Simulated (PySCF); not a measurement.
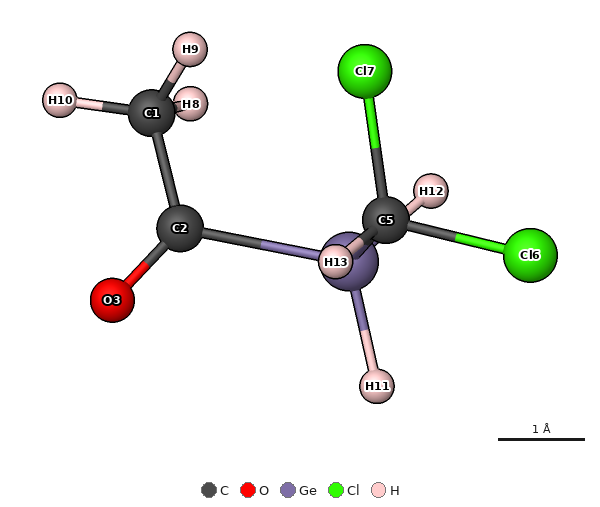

*The structure as given in the input (ball-and-stick view, seen at a tilt; atoms are numbered from 1 in the order of the input). Sticks mark near contacts.*

# Excited-state calculation, with input and output: C3H6Cl2GeO

- system: C3H6Cl2GeO
- method: TDDFT wB97X-D/def2-SVPD, vertical, gas phase, core orbitals frozen in the response (PySCF 2.14.0)

The geometry comes from this level: GFN2-xTB. It belongs to a series of runs on one base structure; here: H on Ge replaced by CHCl2.

## The input
```
{"job": {"kind": "uv", "xc": "wB97X-D", "basis": "def2-SVPD", "nstates": 8, "ntriplets": 3}, "charge": 0, "multiplicity": 1}
C     -2.037137     0.569316    -0.145504
C     -1.173164    -0.370309     0.620868
O     -1.385364    -0.757771     1.735123
Ge     0.541139    -0.967666    -0.300128
C      1.984359     0.298094     0.261388
Cl     3.502540    -0.254561    -0.455660
Cl     1.564221     1.903885    -0.351532
H     -2.363006     0.073178    -1.059532
H     -1.435046     1.430845    -0.436077
H     -2.898386     0.888657     0.437332
H      0.996403    -2.329188     0.149928
H      0.548218    -0.883915    -1.805200
H      2.150834     0.399923     1.331268
```

The first line tells a small driver script what to run in PySCF; the rest is the geometry in Å.

Run on 1 CPU thread, shared host.

Launched with:
```bash
OMP_NUM_THREADS=1 python <driver script> task.json out
```

## Log
```
coarse grid: 55600 points
cycle   1  E = -3189.6687755290  dE =  2.797e-01  |g| = 9.335e-01  |ddm| = 4.576e+00
cycle   2  E = -3189.4406312668  dE =  2.281e-01  |g| = 1.484e+00  |ddm| = 2.484e+00
cycle   3  E = -3189.8584188099  dE = -4.178e-01  |g| = 1.207e-01  |ddm| = 1.441e+00
cycle   4  E = -3189.8607042339  dE = -2.285e-03  |g| = 6.657e-02  |ddm| = 2.135e-01
cycle   5  E = -3189.8615933917  dE = -8.892e-04  |g| = 1.228e-02  |ddm| = 8.564e-02
cycle   6  E = -3189.8616403891  dE = -4.700e-05  |g| = 5.523e-03  |ddm| = 3.076e-02
cycle   7  E = -3189.8616496692  dE = -9.280e-06  |g| = 1.453e-03  |ddm| = 1.223e-02
final grid: 113600 points
cycle   8  E = -3189.8608001323  dE = -1.901e-06  |g| = 1.338e-03  |ddm| = 1.158e-02
cycle   9  E = -3189.8608002310  dE = -9.874e-08  |g| = 1.363e-03  |ddm| = 3.156e-03
cycle  10  E = -3189.8608004969  dE = -2.659e-07  |g| = 1.987e-04  |ddm| = 1.370e-03
cycle  11  E = -3189.8608005085  dE = -1.156e-08  |g| = 1.288e-04  |ddm| = 3.747e-04
cycle  12  E = -3189.8608005135  dE = -5.007e-09  |g| = 3.523e-05  |ddm| = 2.847e-04
cycle  13  E = -3189.8608005140  dE = -5.048e-10  |g| = 9.705e-06  |ddm| = 9.183e-05
```

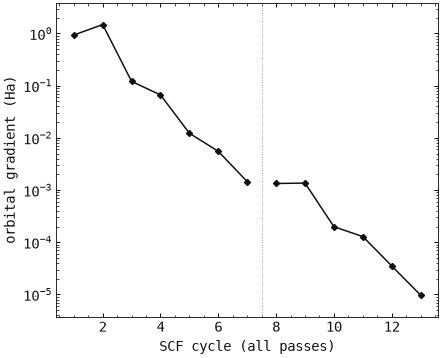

*Convergence of the self-consistent field: orbital gradient against the SCF cycle. The dotted line marks the change from a coarse to the final integration grid.*

The first 7 cycles use a coarse grid, the final grid takes over at cycle 8, and the field converges after 13 cycles in all.

```
converged SCF energy = -3189.8608005140

Static polarisability (au): isotropic 97.196, principal 80.834 94.392 116.361

Singlet excitations
state   eV       nm        f      main configurations
  1   3.6545    339.3   0.00301   H->L 0.88
  2   6.1996    200.0   0.03567   H-1->L 0.45, H->L+1 0.23, H-1->L+1 0.16
  3   6.6792    185.6   0.00302   H->L+1 0.37, H-1->L 0.35, H->L+2 0.14
  4   6.7056    184.9   0.00452   H->L+2 0.56, H->L+4 0.14
  5   6.9345    178.8   0.00419   H-1->L+1 0.36, H->L+4 0.12, H-1->L+3 0.09
  6   7.0971    174.7   0.01287   H->L+3 0.20, H-2->L 0.18, H-2->L+1 0.11
  7   7.1905    172.4   0.04997   H-2->L 0.26, H->L+3 0.14, H-2->L+1 0.14
  8   7.3384    169.0   0.13645   H->L+4 0.28, H->L+1 0.16, H-1->L+1 0.15

Triplet excitations (Tamm-Dancoff, eV): 3.0784 5.6725 6.0509
```

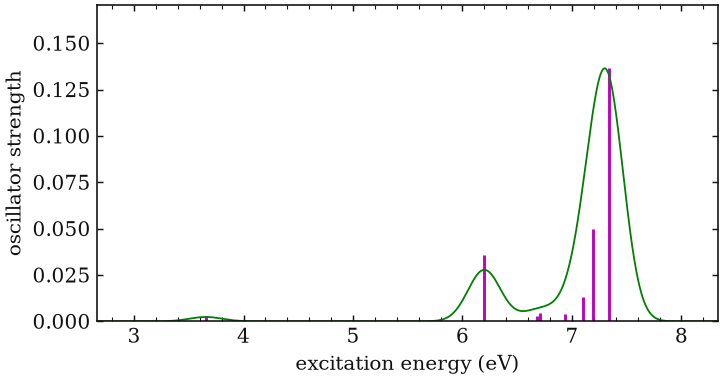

*Computed excitations as sticks (degenerate states added up, dark ones marked on the axis), with a Gaussian envelope of 0.35 eV full width at half maximum, scaled to the tallest.*

Of the 8 states the lowest lies at 3.65 eV (f = 0.003); the strongest line is at 7.34 eV, or 169 nm (f = 0.136).

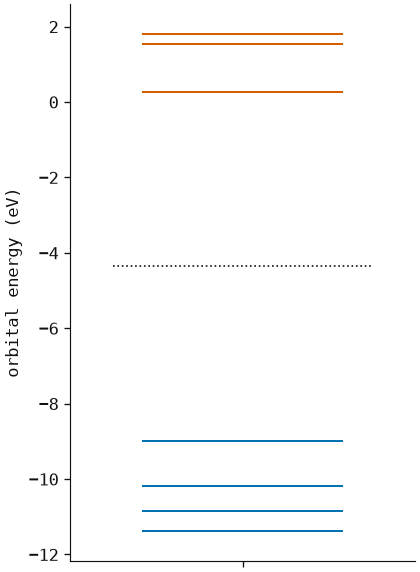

*Orbital energies near the frontier; the dotted line parts filled from empty levels, and levels within 0.02 eV of each other stand side by side.*

Highest filled −9.00 eV, lowest empty 0.27 eV, 9.27 eV apart.

## Key numbers

- outcome: converged
- total energy: −3189.860801 hartree
- HOMO: −9.00 eV
- LUMO: 0.27 eV
- dipole moment: 1.91 D
- mean polarisability: 97.20 a.u.
- lowest singlet excitation: 3.65 eV
- wall time: 75 s
- peak memory: 0.95 GiB

## Notes

Spin–orbit coupling is left out, which matters for the heavy atoms.

Hardware used: one thread of Arm Neoverse V1. The machine was shared with other jobs.
